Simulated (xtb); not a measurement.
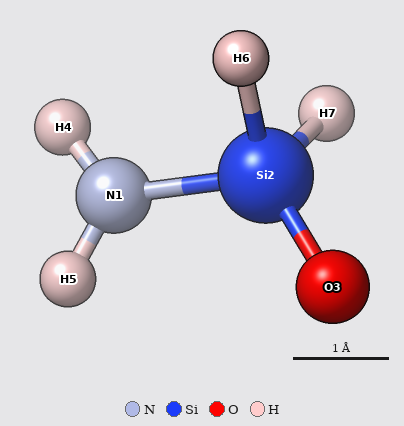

Fig. 1: The structure as given in the input (ball-and-stick view, seen at a tilt; atoms are numbered from 1 in the order of the input).

Run report: SiNH₄O, single-point calculation

System: SiNH₄O, multiplicity 2.
Method: GFN2-xTB (xtb 6.7.1).

The geometry comes from this level: GFN2-xTB.

**The input (mol.xyz)**
```
7

N     -0.89769000     0.06103000    -0.46111000
Si     0.59801000    -0.14518000     0.41415000
O      0.69203000    -1.18404000     1.51894000
H     -1.04842000     0.72157000    -1.20263000
H     -1.71465000    -0.48799000    -0.26034000
H      0.85153000     1.28931000     0.74818000
H      1.51918000    -0.25470000    -0.75719000
```

**File xtb.inp**
```
$scc
   maxiterations=250
$end
```

Run on 1 thread of Intel Xeon (Granite Rapids), 16 GiB of memory available, shared host.

Run as:
```bash
xtb mol.xyz --input xtb.inp --gfn 2 --scc -c 0 --uhf 1 > out.txt
```

**The program's output**
```
* xtb version 6.7.1
   ID    Z sym.   atoms
    1    7 N      1
    2   14 Si     2
    3    8 O      3
    4    1 H      4-7

           -------------------------------------------------
          |                Calculation Setup                |
           -------------------------------------------------

          program call               : xtb mol.xyz --input xtb.inp --gfn 2 --scc -c 0 --uhf 1
          coordinate file            : mol.xyz
          omp threads                :                     1

           -------------------------------------------------
          |                 G F N 2 - x T B                 |
           -------------------------------------------------

      * Hamiltonian:
        H0-scaling (s, p, d)           1.850000    2.230000    2.230000
        zeta-weighting                 0.500000
      * Dispersion:
        s8                             2.700000
        a1                             0.520000
        a2                             5.000000
        s9                             5.000000
      * Repulsion:
        kExp                           1.500000    1.000000
        rExp                           1.000000
      * Coulomb:
        alpha                          2.000000
        third order                    shell-resolved
        anisotropic                    true
        a3                             3.000000
        a5                             4.000000
        cn-shift                       1.200000
        cn-exp                         4.000000
        max-rad                        5.000000

          ...................................................
          :                      SETUP                      :
          :.................................................:
          :  # basis functions                  22          :
          :  # atomic orbitals                  21          :
          :  # shells                           11          :
          :  # electrons                        19          :
          :  max. iterations                   250          :
          :  Hamiltonian                  GFN2-xTB          :
          :  restarted?                      false          :
          :  GBSA solvation                  false          :
          :  PC potential                    false          :
          :  electronic temp.          300.0000000     K    :
          :  accuracy                    1.0000000          :
          :  -> integral cutoff          0.2500000E+02      :
          :  -> integral neglect         0.1000000E-07      :
          :  -> SCF convergence          0.1000000E-05 Eh   :
          :  -> wf. convergence          0.1000000E-03 e    :
          :  Broyden damping             0.4000000          :
          :  net charge                          0          :
          :  unpaired electrons                  1          :
          ...................................................

 iter      E             dE          RMSdq      gap      omega  full diag
   1    -10.6249920 -0.106250E+02  0.830E+00    6.12       0.0  T
   2    -10.7237535 -0.987616E-01  0.776E+00    6.86       1.0  T
   3    -10.8190853 -0.953318E-01  0.468E+00    7.18       1.0  T
   4    -10.8170982  0.198705E-02  0.382E+00    6.79       1.0  T
   5    -10.8414371 -0.243389E-01  0.180E+00    7.24       1.0  T
   6    -10.8363641  0.507300E-02  0.133E+00    7.07       1.0  T
   7    -10.8406725 -0.430840E-02  0.590E-01    7.26       1.0  T
   8    -10.8414026 -0.730104E-03  0.593E-01    7.22       1.0  T
   9    -10.8425323 -0.112970E-02  0.390E-01    7.22       1.0  T
  10    -10.8433760 -0.843692E-03  0.327E-02    7.24       1.2  T
  11    -10.8433739  0.209181E-05  0.262E-02    7.23       1.4  T
  12    -10.8433742 -0.289946E-06  0.247E-02    7.23       1.5  T
  13    -10.8433777 -0.348624E-05  0.488E-03    7.23       7.7  T
  14    -10.8433778 -0.947054E-07  0.273E-03    7.23      13.9  T
  15    -10.8433778 -0.429343E-07  0.138E-04    7.23     274.9  T
  16    -10.8433778 -0.913545E-10  0.209E-05    7.23    1806.9  T

   *** convergence criteria satisfied after 16 iterations ***

         #    Occupation            Energy/Eh            Energy/eV
      -------------------------------------------------------------
         1        2.0000           -0.7378982             -20.0792
       ...           ...                  ...                  ...
         4        2.0000           -0.5333217             -14.5124
         5        2.0000           -0.4702905             -12.7973
         6        2.0000           -0.4516852             -12.2910
         7        2.0000           -0.4425231             -12.0417
         8        2.0000           -0.4174832             -11.3603
         9        2.0000           -0.4174377             -11.3591
        10        1.0000           -0.3928637             -10.6904 (HOMO)
        11                         -0.1270271              -3.4566 (LUMO)
        12                         -0.0909217              -2.4741
        13                         -0.0858862              -2.3371
        14                          0.0127578               0.3472
        15                          0.0513108               1.3962
       ...                                ...                  ...
        21                          0.9352597              25.4497
      -------------------------------------------------------------
                  HL-Gap            0.2658366 Eh            7.2338 eV
             Fermi-level           -0.3323890 Eh           -9.0448 eV

 SCC (total)                   0 d,  0 h,  0 min,  0.002 sec
 SCC setup                      ...        0 min,  0.000 sec (  1.898%)
 Dispersion                     ...        0 min,  0.000 sec (  0.770%)
 classical contributions        ...        0 min,  0.000 sec (  0.375%)
 integral evaluation            ...        0 min,  0.000 sec ( 15.478%)
 iterations                     ...        0 min,  0.001 sec ( 57.743%)
 molecular gradient             ...        0 min,  0.001 sec ( 21.658%)
 printout                       ...        0 min,  0.000 sec (  1.849%)

         :::::::::::::::::::::::::::::::::::::::::::::::::::::
         ::                     SUMMARY                     ::
         :::::::::::::::::::::::::::::::::::::::::::::::::::::
         :: total energy             -10.743143563179 Eh    ::
         :: gradient norm              0.000152583177 Eh/a0 ::
         :: HOMO-LUMO gap              7.233782030604 eV    ::
         ::.................................................::
         :: SCC energy               -10.843377335841 Eh    ::
         :: -> isotropic ES            0.045985714714 Eh    ::
         :: -> anisotropic ES          0.008073947697 Eh    ::
         :: -> anisotropic XC         -0.000877393085 Eh    ::
         :: -> dispersion             -0.002602553484 Eh    ::
         :: repulsion energy           0.100233772662 Eh    ::
         :: add. restraining           0.000000000000 Eh    ::
         :: total charge               0.000000000004 e     ::
         :::::::::::::::::::::::::::::::::::::::::::::::::::::

           -------------------------------------------------
          |                Property Printout                |
           -------------------------------------------------

    * Orbital Energies and Occupations

         #    Occupation            Energy/Eh            Energy/eV
      -------------------------------------------------------------
         1        2.0000           -0.7378982             -20.0792
         2        2.0000           -0.6107111             -16.6183
         3        2.0000           -0.5744440             -15.6314
         4        2.0000           -0.5333217             -14.5124
         5        2.0000           -0.4702905             -12.7973
         6        2.0000           -0.4516852             -12.2910
         7        2.0000           -0.4425231             -12.0417
         8        2.0000           -0.4174832             -11.3603
         9        2.0000           -0.4174377             -11.3591
        10        1.0000           -0.3928637             -10.6904 (HOMO)
        11                         -0.1270271              -3.4566 (LUMO)
        12                         -0.0909217              -2.4741
        13                         -0.0858862              -2.3371
        14                          0.0127578               0.3472
        15                          0.0513108               1.3962
        16                          0.0885127               2.4086
        17                          0.2357436               6.4149
        18                          0.3956747              10.7669
        19                          0.6747235              18.3602
        20                          0.6846309              18.6298
        21                          0.9352597              25.4497
      -------------------------------------------------------------
                  HL-Gap            0.2658366 Eh            7.2338 eV
             Fermi-level           -0.3323890 Eh           -9.0448 eV

     #   Z          covCN         q      C6AA      α(0)
     1   7 N        2.540    -0.368    29.515     8.068
     2  14 Si       3.407     0.450   107.526    20.380
     3   8 O        0.771    -0.410    21.927     6.276
     4   1 H        0.861     0.161     1.329     1.806
     5   1 H        0.861     0.158     1.351     1.820
     6   1 H        0.908     0.005     2.984     2.702
     7   1 H        0.908     0.005     2.980     2.701

 Mol. C6AA /au·bohr⁶  :        672.265065
 Mol. C8AA /au·bohr⁸  :      23215.347624
 Mol. α(0) /au        :         43.753223

Wiberg/Mayer (AO) data.
largest (>0.10) Wiberg bond orders for each atom

 ---------------------------------------------------------------------------
     #   Z sym  total        # sym  WBO       # sym  WBO       # sym  WBO
 ---------------------------------------------------------------------------
     1   7 N    3.308 --     2 Si   0.991     5 H    0.974     4 H    0.970
                             7 H    0.126     6 H    0.126     3 O    0.122
     2  14 Si   4.412 --     3 O    2.007     1 N    0.991     6 H    0.708
                             7 H    0.708
     3   8 O    2.274 --     2 Si   2.007     1 N    0.122
     4   1 H    0.974 --     1 N    0.970
     5   1 H    0.975 --     1 N    0.974
     6   1 H    0.952 --     2 Si   0.708     1 N    0.126
     7   1 H    0.952 --     2 Si   0.708     1 N    0.126
 ---------------------------------------------------------------------------

Topologies differ in total number of bonds
Writing topology from bond orders to xtbtopo.mol

molecular dipole:
                 x           y           z       tot (Debye)
 q only:       -0.213       0.835      -0.949
   full:       -0.538       1.214      -1.480       5.053
molecular quadrupole (traceless):
                xx          xy          yy          xz          yz          zz
 q only:        3.182       1.770      -0.892      -1.078       3.251      -2.290
  q+dip:        3.723       2.743      -0.725      -2.021       3.943      -2.998
   full:        5.139       2.776      -1.472      -1.675       5.291      -3.666

           -------------------------------------------------
          | TOTAL ENERGY              -10.743143563179 Eh   |
          | GRADIENT NORM               0.000152583177 Eh/α |
          | HOMO-LUMO GAP               7.233782030604 eV   |
           -------------------------------------------------

------------------------------------------------------------------------
------------------------------------------------------------------------
 total:
 *  cpu-time:     0 d,  0 h,  0 min,  0.007 sec
 * ratio c/w:     1.000 speedup
 SCF:
 *  cpu-time:     0 d,  0 h,  0 min,  0.002 sec
 * ratio c/w:     1.000 speedup
```

**Standard error**
```
normal termination of xtb
```

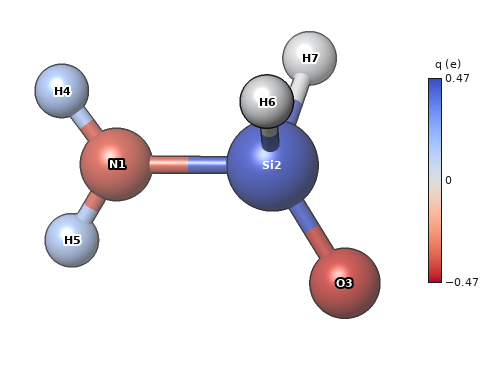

Fig. 2: Mulliken charges, as the colour of each atom (ball-and-stick view, seen at a tilt; atoms are numbered from 1 in the order of the input). By element: N −0.37, Si +0.45, O −0.41 and H 0.00 to +0.16 e.

**Summary**

```csv
quantity,value
outcome,converged
electrons treated,19
total energy,−10.743144 hartree
dispersion energy,−0.002603 hartree
basis functions,22
dipole moment,5.05 D
peak memory,0.071 GiB
```

The record of the run, not the program, notes: no spin polarisation: high-spin states lie too high.
